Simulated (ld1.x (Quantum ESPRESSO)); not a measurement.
# Ni: generating and testing an ultrasoft potential

Task: generate the file, and judge it by its errors in other configurations, its logarithmic derivatives, its ghosts and its cutoff.

Method: ld1.x (Quantum ESPRESSO) 7.5, LDA (PZ), scalar-relativistic.

## 1. The design

The settings as typed:

* element: nickel (Ni, Z = 28)
* type: ultrasoft
* frozen core: [Ar]
* valence charge: 10
* reference configuration: 3d9 4s1 4p0
* partial waves: 4s (bound): rcut 2.50, rcutus 2.70 bohr; 4s channel at 0.55 Ry: rcut 2.50, rcutus 2.70 bohr; 4p (bound, empty): rcut 3.05, rcutus 4.25 bohr; 4p channel at 1.15 Ry: rcut 3.05, rcutus 4.25 bohr; 3d (bound): rcut 0.65, rcutus 0.80 bohr; 3d channel at 0.3 Ry: rcut 0.65, rcutus 0.80 bohr
* local potential: all-electron potential smoothed inside 1.70 bohr (lloc = -1)
* core correction: a·sin(br)/r model core, default radius (core density twice the valence density)
* augmentation charge: built from norm-conserving waves at rcut, not smoothed further

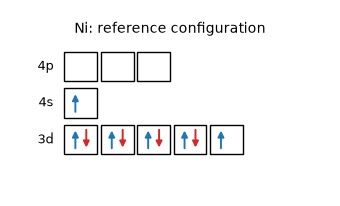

The outer shells as boxes. The arrows follow Hund's rule for the drawing; the calculation itself is spin-unpolarised.

An earlier all-electron run gives the scale for the radii.

All-electron outer shells of the reference configuration (LDA (PZ), scalar-relativistic, ld1.x):

| shell | level (eV) | outermost node (bohr) | outermost maximum (bohr) |
| --- | --- | --- | --- |
| 3s | -105.48 | 0.30 | 0.64 |
| 3p | -66.36 | 0.27 | 0.65 |
| 3d | -4.92 | – | 0.63 |
| 4s | -4.74 | 0.93 | 2.32 |
| 4p | -0.84 | 1.02 | 3.55 |

## 2. Generating the potential

File Ni.in:

```
 &input
   title='Ni', zed=28., rel=1, dft='PZ', iswitch=3,
   config='[Ar] 3d9 4s1 4p0',
   nld=3, rlderiv=4.60, eminld=-2.0, emaxld=5.0, deld=0.02
 /
 &inputp
   pseudotype=3, tm=.true., lloc=-1, rcloc=1.70,
   nlcc=.true.,
   file_pseudopw='Ni.UPF', file_wfcaegen='ae.wfc', file_wfcncgen='nc.wfc', file_beta='beta', file_chi='chi', file_wfcusgen='us.wfc'
 /
6
4S  1  0   1.00   0.00  2.50  2.70  0.0
4S  1  0   0.00   0.55  2.50  2.70  0.0
4P  2  1   0.00   0.00  3.05  4.25  0.0
4P  2  1   0.00   1.15  3.05  4.25  0.0
3D  3  2   9.00   0.00  0.65  0.80  0.0
3D  3  2   0.00   0.30  0.65  0.80  0.0
 &test
   configts(1)='3d9 4s1 4p0'
 /
```

Run with:

```console
ld1.x < Ni.in > Ni.out
```

The output, Ni.out (without the banner and most projector matrices):

```text
     Program LD1 v.7.5
     --------------------------- All-electron run ----------------------------

     Ni
     scalar relativistic calculation

     atomic number is 28.00
     dft =PZ   lsd =0 sic =0 latt =0  beta=0.20 tr2=1.0E-14
     Exchange-correlation= PZ
                           (   1   1   0   0   0   0   0)
     mesh =1195 r(mesh) =  98.77016 a.u. xmin = -7.00 dx = 0.01250
     1 Ry =  13.60569312 eV, c = 137.03599908

     n l     nl                  e(Ry)          e(Ha)          e(eV)
     1 0     1S 1( 2.00)      -601.9664      -300.9832     -8190.1702
     2 0     2S 1( 2.00)       -71.6093       -35.8046      -974.2936
     2 1     2P 1( 6.00)       -61.6418       -30.8209      -838.6797
     3 0     3S 1( 2.00)        -7.7525        -3.8762      -105.4775
     3 1     3P 1( 6.00)        -4.8775        -2.4387       -66.3616
     3 2     3D 1( 9.00)        -0.3616        -0.1808        -4.9192
     4 0     4S 1( 1.00)        -0.3482        -0.1741        -4.7372
     4 1     4P 1( 0.00)        -0.0621        -0.0310        -0.8448

     final scf error:  7.4E-15 reached in  31 iterations

     Etot =   -3036.231706 Ry,   -1518.115853 Ha,  -41310.036848 eV

     Ekin =    3077.033820 Ry,    1538.516910 Ha,   41865.177882 eV
     Encl =   -7301.752566 Ry,   -3650.876283 Ha,  -99345.404667 eV
     Eh   =    1310.342508 Ry,     655.171254 Ha,   17828.118047 eV
     Exc  =    -121.855469 Ry,     -60.927734 Ha,   -1657.928110 eV

     normalization and overlap integrals

     s(1S/1S) =  1.000000  <r> =   0.0542  <r2> =    0.0039  r(max) =   0.0353
     s(2S/2S) =  1.000000  <r> =   0.2454  <r2> =    0.0711  r(max) =   0.2055
     s(2P/2P) =  1.000000  <r> =   0.2155  <r2> =    0.0570  r(max) =   0.1641
     s(3S/3S) =  1.000000  <r> =   0.7444  <r2> =    0.6414  r(max) =   0.6410
     s(3P/3P) =  1.000000  <r> =   0.7849  <r2> =    0.7301  r(max) =   0.6491
     s(3D/3D) =  1.000000  <r> =   1.1109  <r2> =    1.7680  r(max) =   0.6331
     s(4S/4S) =  1.000000  <r> =   2.9759  <r2> =   10.4264  r(max) =   2.3229
     s(4P/4P) =  1.000000  <r> =   4.8629  <r2> =   29.1391  r(max) =   3.5530

     ------------------------ End of All-electron run ------------------------

     --------------------- Generating US pseudopotential ---------------------

      Generating local potential from pseudized AE potential:
      Matching radius rcloc =   1.7000

      Local pseudo, rcloc= 1.721 Estimated cut-off energy=     8.36 Ry

      Computing core charge for nlcc:

       r > 0.39 : true rho core
       r < 0.39 : rho core = a sin(br)/r    a=  36.07  b=   5.86

      Integrated core pseudo-charge :  10.34

      Wfc   4S  rcut= 2.504  Using Troullier-Martins method
      Wfc-us  4S rcutus= 2.699  Estimated cut-off energy=     6.32 Ry

      Wfc   4S  rcut= 2.504  Using Troullier-Martins method
      Wfc-us  4S rcutus= 2.699  Estimated cut-off energy=     8.78 Ry

      Wfc   4P  rcut= 3.058  Using Troullier-Martins method
      Wfc-us  4P rcutus= 4.233  Estimated cut-off energy=     4.26 Ry

      Wfc   4P  rcut= 3.058  Using Troullier-Martins method
      Wfc-us  4P rcutus= 4.233  Estimated cut-off energy=     9.26 Ry

      Wfc   3D  rcut= 0.649  Using Troullier-Martins method
      Wfc-us  3D rcutus= 0.793  Estimated cut-off energy=   178.72 Ry

      Wfc   3D  rcut= 0.649  Using Troullier-Martins method
      Wfc-us  3D rcutus= 0.793  Estimated cut-off energy=   180.63 Ry

     ------------------- End of pseudopotential generation -------------------

     [... the all-electron block is printed once more ...]


     Computing logarithmic derivative in   4.59085
     Computing logarithmic derivative in   4.59085
     Computing the partial wave expansion
     R is outside the sphere for l=    0 j= 0.00
     R is outside the sphere for l=    0 j= 0.00
     R is outside the sphere for l=    1 j= 0.00
     R is outside the sphere for l=    1 j= 0.00
     R is outside the sphere for l=    2 j= 0.00
     R is outside the sphere for l=    2 j= 0.00

     ---------------------- Testing the pseudopotential ----------------------

     Ni
     scalar relativistic calculation

     atomic number is 28.00   valence charge is 10.00
     dft =PZ   lsd =0 sic =0 latt =0  beta=0.20 tr2=1.0E-14
     mesh =1195 r(mesh) =  98.77016 xmin = -7.00 dx = 0.01250

     n l     nl             e AE (Ry)        e PS (Ry)    De AE-PS (Ry)
     3 2     3D   1( 9.00)       -0.36156       -0.36156        0.00000
     1 0     4S   1( 1.00)       -0.34818       -0.34818        0.00000
     2 1     4P   1( 0.00)       -0.06209       -0.06209        0.00000

     eps = 6.3E-15  iter =  6

     Etot =   -3036.231706 Ry,   -1518.115853 Ha,  -41310.036848 eV
     Etotps =  -101.688225 Ry,     -50.844113 Ha,   -1383.538784 eV

     Ekin =     107.392607 Ry,      53.696303 Ha,    1461.150852 eV
     Encl =    -181.602701 Ry,     -90.801351 Ha,   -2470.830627 eV
     Ehrt =      77.579897 Ry,      38.789949 Ha,    1055.528275 eV
     Ecxc =     -42.407330 Ry,     -21.203665 Ha,    -576.981123 eV
     (Ecc =     -22.371898 Ry,     -11.185949 Ha,    -304.385183 eV)
     Epseu=     -62.650697 Ry,     -31.325349 Ha,    -852.406161 eV

     ---------------------- End of pseudopotential test ----------------------
```

Run time: 2.5 s. Hardware: 1 thread, shared host. This counts the later configuration tests of the new file too.

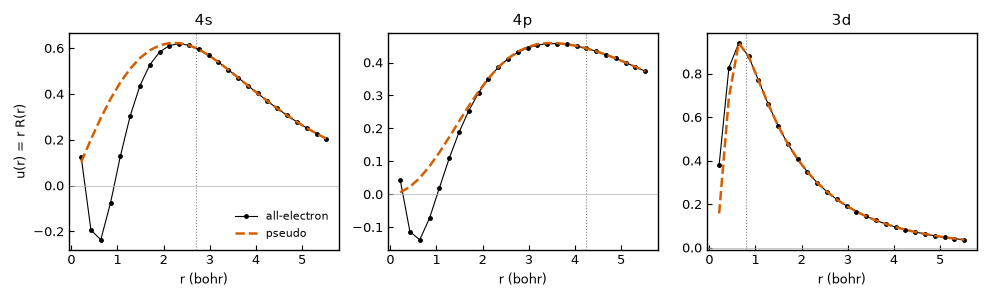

All-electron and pseudo partial waves (4s, 4p, 3d), with the matching radii dotted. The curves join 26 sampled radii, too few to resolve the innermost nodes.

## 3. Configuration tests

File Ni.test.in:

```
 &input
   title='Ni', zed=28., rel=1, dft='PZ', iswitch=2,
   config='[Ar] 3d9 4s1 4p0'
 /
 &test
   file_pseudo='Ni.UPF', nconf=10,
   configts(1)='3d9 4s1 4p0',
   configts(2)='3d8 4s2 4p0',
   configts(3)='3d8 4s1 4p0',
   configts(4)='3d8 4s0 4p0',
   configts(5)='3d7 4s2 4p0',
   configts(6)='3d8.5 4s1.5 4p0',
   configts(7)='3d8 4s0 4p2',
   configts(8)='3d8 4s1.5 4p0',
   configts(9)='3d9 4s1 4p0', lsdts(9)=1,
   configts(10)='3d8 4s2 4p0', lsdts(10)=1
 /
```

Run with:

```console
ld1.x < Ni.test.in > Ni.test.out
```

Ni.test.out, the pseudopotential blocks, each with the warnings that came before it:

```text
     ---------------------- Testing the pseudopotential ----------------------

     Ni
     scalar relativistic calculation

     atomic number is 28.00   valence charge is 10.00
     dft =PZ   lsd =0 sic =0 latt =0  beta=0.20 tr2=1.0E-14
     mesh =1195 r(mesh) =  98.77016 xmin = -7.00 dx = 0.01250

     n l     nl             e AE (Ry)        e PS (Ry)    De AE-PS (Ry)
     3 2     3D   1( 9.00)       -0.36156       -0.36156        0.00000
     1 0     4S   1( 1.00)       -0.34818       -0.34818        0.00000
     2 1     4P   1( 0.00)       -0.06209       -0.06209        0.00000

     eps = 6.3E-15  iter =  6

     Etot =   -3036.231706 Ry,   -1518.115853 Ha,  -41310.036848 eV
     Etotps =  -101.688225 Ry,     -50.844113 Ha,   -1383.538784 eV

     Ekin =     107.392607 Ry,      53.696303 Ha,    1461.150852 eV
     Encl =    -181.602701 Ry,     -90.801351 Ha,   -2470.830627 eV
     Ehrt =      77.579897 Ry,      38.789949 Ha,    1055.528275 eV
     Ecxc =     -42.407330 Ry,     -21.203665 Ha,    -576.981123 eV
     (Ecc =     -22.371898 Ry,     -11.185949 Ha,    -304.385183 eV)
     Epseu=     -62.650697 Ry,     -31.325349 Ha,    -852.406161 eV

     ---------------------- End of pseudopotential test ----------------------

     Warning: n=2, l=1 expected 0 nodes, found 1
     ---------------------- Testing the pseudopotential ----------------------

     Ni
     [...]
     n l     nl             e AE (Ry)        e PS (Ry)    De AE-PS (Ry)
     3 2     3D   1( 8.00)       -0.67162       -0.68005        0.00843  !
     1 0     4S   1( 2.00)       -0.43115       -0.42931       -0.00184
     2 1     4P   1( 0.00)       -0.09863       -0.10136        0.00273

     eps = 9.3E-15  iter = 11

     Etot =   -3036.111944 Ry,   -1518.055972 Ha,  -41308.407400 eV
     Etotps =  -101.563733 Ry,     -50.781866 Ha,   -1381.844980 eV
     dEtot_ae =       0.119762 Ry
     dEtot_ps =       0.124492 Ry,   Delta E=      -0.004730 Ry

     [...]
     ---------------------- End of pseudopotential test ----------------------

     ---------------------- Testing the pseudopotential ----------------------

     Ni
     [...]
     n l     nl             e AE (Ry)        e PS (Ry)    De AE-PS (Ry)
     3 2     3D   1( 8.00)       -1.34216       -1.35027        0.00811  !
     1 0     4S   1( 1.00)       -0.99315       -0.99215       -0.00100
     2 1     4P   1( 0.00)       -0.57324       -0.72065        0.14741  !

     eps = 7.8E-15  iter = 11

     Etot =   -3035.406302 Ry,   -1517.703151 Ha,  -41298.806649 eV
     Etotps =  -100.859648 Ry,     -50.429824 Ha,   -1372.265416 eV
     dEtot_ae =       0.825404 Ry
     dEtot_ps =       0.828577 Ry,   Delta E=      -0.003173 Ry

     [...]
     ---------------------- End of pseudopotential test ----------------------

     ---------------------- Testing the pseudopotential ----------------------

     Ni
     [...]
     n l     nl             e AE (Ry)        e PS (Ry)    De AE-PS (Ry)
     3 2     3D   1( 8.00)       -2.10990       -2.12122        0.01132  !
     1 0     4S   1( 0.00)       -1.60533       -1.60906        0.00373
     2 1     4P   1( 0.00)       -1.10670       -1.00059       -0.10612  !

     eps = 3.2E-15  iter = 10

     Etot =   -3034.108361 Ry,   -1517.054180 Ha,  -41281.147256 eV
     Etotps =   -99.560713 Ry,     -49.780356 Ha,   -1354.592502 eV
     dEtot_ae =       2.123346 Ry
     dEtot_ps =       2.127512 Ry,   Delta E=      -0.004167 Ry

     [...]
     ---------------------- End of pseudopotential test ----------------------

     Warning: n=3, l=2 expected 0 nodes, found 1
     ---------------------- Testing the pseudopotential ----------------------

     Ni
     [...]
     n l     nl             e AE (Ry)        e PS (Ry)    De AE-PS (Ry)
     3 2     3D   1( 7.00)       -1.78628       -1.78697        0.00069
     1 0     4S   1( 2.00)       -1.12277       -1.12181       -0.00096
     2 1     4P   1( 0.00)       -0.65964       -0.61484       -0.04481  !

     eps = 8.7E-15  iter = 16

     Etot =   -3034.906108 Ry,   -1517.453054 Ha,  -41292.001163 eV
     Etotps =  -100.349065 Ry,     -50.174532 Ha,   -1365.318581 eV
     dEtot_ae =       1.325598 Ry
     dEtot_ps =       1.339160 Ry,   Delta E=      -0.013562 Ry

     [...]
     ---------------------- End of pseudopotential test ----------------------

     ---------------------- Testing the pseudopotential ----------------------

     Ni
     [...]
     n l     nl             e AE (Ry)        e PS (Ry)    De AE-PS (Ry)
     3 2     3D   1( 8.50)       -0.50383       -0.50720        0.00337
     1 0     4S   1( 1.50)       -0.38770       -0.38653       -0.00118
     2 1     4P   1( 0.00)       -0.07943       -0.07853       -0.00090

     eps = 5.7E-15  iter =  9

     Etot =   -3036.200223 Ry,   -1518.100112 Ha,  -41309.608498 eV
     Etotps =  -101.655708 Ry,     -50.827854 Ha,   -1383.096368 eV
     dEtot_ae =       0.031483 Ry
     dEtot_ps =       0.032517 Ry,   Delta E=      -0.001034 Ry

     [...]
     ---------------------- End of pseudopotential test ----------------------

     BEWARE! Errors in PS-KS equations
     Warning: n=1, l=0 expected 0 nodes, found 3
     ---------------------- Testing the pseudopotential ----------------------

     Ni
     [...]
     n l     nl             e AE (Ry)        e PS (Ry)    De AE-PS (Ry)
     3 2     3D   1( 8.00)       -0.93074       -0.00017       -0.93057  !
     1 0     4S   1( 0.00)       -0.59442       -0.59442        0.00000
     2 1     4P   1( 2.00)       -0.21641       -0.00000       -0.21641  !

     eps = 7.0E-15  iter = 72

     Etot =   -3035.400642 Ry,   -1517.700321 Ha,  -41298.729638 eV
     Etotps =   -22.373238 Ry,     -11.186619 Ha,    -304.403405 eV
     dEtot_ae =       0.831065 Ry
     dEtot_ps =      79.314987 Ry,   Delta E=     -78.483923 Ry

     [...]
     ---------------------- End of pseudopotential test ----------------------

     ---------------------- Testing the pseudopotential ----------------------

     Ni
     [...]
     n l     nl             e AE (Ry)        e PS (Ry)    De AE-PS (Ry)
     3 2     3D   1( 8.00)       -0.99253       -1.00055        0.00802  !
     1 0     4S   1( 1.50)       -0.70250       -0.70077       -0.00173
     2 1     4P   1( 0.00)       -0.32336       -0.40147        0.07811  !

     eps = 9.4E-15  iter = 10

     Etot =   -3035.829487 Ry,   -1517.914743 Ha,  -41304.564372 eV
     Etotps =  -101.282159 Ry,     -50.641080 Ha,   -1378.013979 eV
     dEtot_ae =       0.402220 Ry
     dEtot_ps =       0.406066 Ry,   Delta E=      -0.003846 Ry

     [...]
     ---------------------- End of pseudopotential test ----------------------

     ---------------------- Testing the pseudopotential ----------------------

     Ni
     [...]
     n l     nl             e AE (Ry)        e PS (Ry)    De AE-PS (Ry)
     3 2     3D   1( 5.00)       -0.38994       -0.39059        0.00065
     1 0     4S   1( 1.00)       -0.37333       -0.37314       -0.00018
     2 1     4P   1( 0.00)       -0.07655       -0.07650       -0.00005
     3 2     3D   2( 4.00)       -0.31703       -0.31647       -0.00056
     1 0     4S   2( 0.00)       -0.30777       -0.30814        0.00036
     2 1     4P   2( 0.00)       -0.03769       -0.03788        0.00019

     eps = 7.9E-15  iter =  9

     Etot =   -3036.265895 Ry,   -1518.132948 Ha,  -41310.502008 eV
     Etotps =  -101.722584 Ry,     -50.861292 Ha,   -1384.006267 eV
     dEtot_ae =      -0.034189 Ry
     dEtot_ps =      -0.034359 Ry,   Delta E=       0.000171 Ry

     [...]
     ---------------------- End of pseudopotential test ----------------------

     ---------------------- Testing the pseudopotential ----------------------

     Ni
     [...]
     n l     nl             e AE (Ry)        e PS (Ry)    De AE-PS (Ry)
     3 2     3D   1( 5.00)       -0.73198       -0.74184        0.00986  !
     1 0     4S   1( 1.00)       -0.44254       -0.44072       -0.00182
     2 1     4P   1( 0.00)       -0.10262       -0.10262        0.00000
     3 2     3D   2( 3.00)       -0.59791       -0.60342        0.00551  !
     1 0     4S   2( 1.00)       -0.41875       -0.41712       -0.00164
     2 1     4P   2( 0.00)       -0.09479       -0.09332       -0.00147

     eps = 2.0E-15  iter = 10

     Etot =   -3036.178997 Ry,   -1518.089499 Ha,  -41309.319706 eV
     Etotps =  -101.632981 Ry,     -50.816490 Ha,   -1382.787145 eV
     dEtot_ae =       0.052709 Ry
     dEtot_ps =       0.055244 Ry,   Delta E=      -0.002535 Ry

     [...]
     ---------------------- End of pseudopotential test ----------------------
```

1 test gave no usable energy difference (3d8 4s0 4p2).

Energies count from the reference configuration 3d9 4s1 4p0; the error is all-electron less pseudo. Spin-polarised rows fill open shells by Hund's rule and count from the unpolarised reference. A star marks tests that logged a warning.

```csv
valence configuration,charge,ΔE all-electron (eV),error AE − PS (meV)
3d8 4s2 4p0 *,0,1.629,-64
3d8 4s1 4p0,+1,11.230,-43
3d8 4s0 4p0,+2,28.890,-57
3d7 4s2 4p0 *,+1,18.036,-185
3d8.5 4s1.5 4p0,0,0.428,-14
3d8 4s1.5 4p0,+0.5,5.472,-52
3d9 4s1 4p0 (spin-polarised),0,-0.465,+2.3
3d8 4s2 4p0 (spin-polarised),0,0.717,-34
```

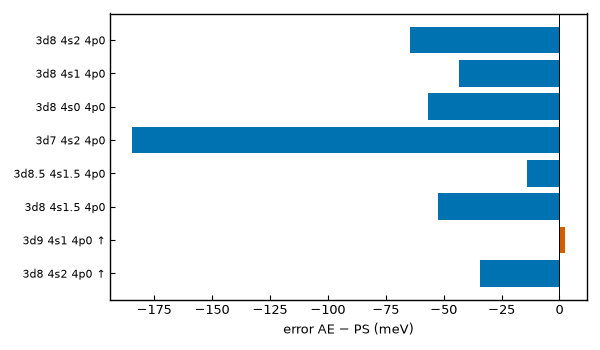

Error of the potential in each test configuration; ↑ marks spin-polarised tests.

## 4. Scattering by logarithmic derivatives

Taken from the files of the generation run. The phase is arctan(r·u′/u) with u = r·R, unwrapped, with energies in Ry. A pole is an energy at which the radial function vanishes at the test radius. The pseudo phase is shifted by a multiple of π to meet the all-electron one at the reference energy. Levels narrower than the energy grid can be missing from the poles. Left out: p, where the overlap operator is not positive , so their phases aren't trusted. The last column is the largest difference on the grid between −1 and +1 Ry.

| channel | radius (bohr) | reference (Ry) | poles AE | poles PS | window around the reference with phases within 0.05 rad (Ry) | largest difference near zero (rad) |
| --- | --- | --- | --- | --- | --- | --- |
| s | 4.59 | -0.35 | -0.21, 1.79 | -0.21, 1.76, 2.71 | below 2.3 | 0.002 |
| d | 4.59 | -0.36 | -0.35, 1.13, 3.41 | -0.35, 1.13, 3.41 | the whole range | 0.000 |

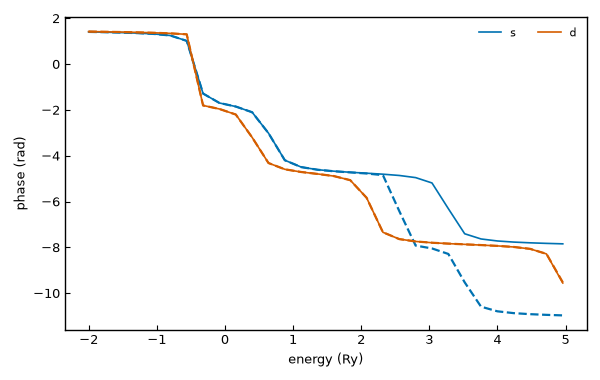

All-electron (solid) and pseudo (dashed) phases against energy.

## 5. Plane-wave convergence, by spherical Bessel functions

This step uses the generator's waves and projectors in a separate script. Basis: spherical Bessel functions vanishing at 20 bohr, q² up to the cutoff; potential fixed at the reference.

No cutoffs are read. The overlap operator is not positive in p (lowest eigenvalue -0.366), so the test is not defined there. The ghost test is not conclusive.

## 6. What came out

```
                                                quantity                                                                        value
                                                 cutoffs                                                               not determined
                                            bound ghosts                                                               not determined
         largest test error (AE − PS), unpolarised tests  -185 meV, for 3d7 4s2 4p0 (one of 3 tests with a warning) (1 test unsolved)
largest phase difference near zero energy, channels read                                                                    0.002 rad
         lowest eigenvalue of the overlap (Bessel basis)                                                                   -0.366 (p)
```

**Reading.** The overlap operator is not positive definite in p, so a plane-wave run would break down once the basis is large enough. By total energies transferability is poor: the largest error is 185 meV on 18.0 eV, for 3d7 4s2 4p0. Of the tests 1 gave no usable energy difference, which is a warning in itself. No cutoffs are read. Ghosts could not be judged. Near zero energy the phases of the channels with partial waves that could be evaluated agree within 0.002 rad. All of this concerns the isolated atom, not yet a solid.
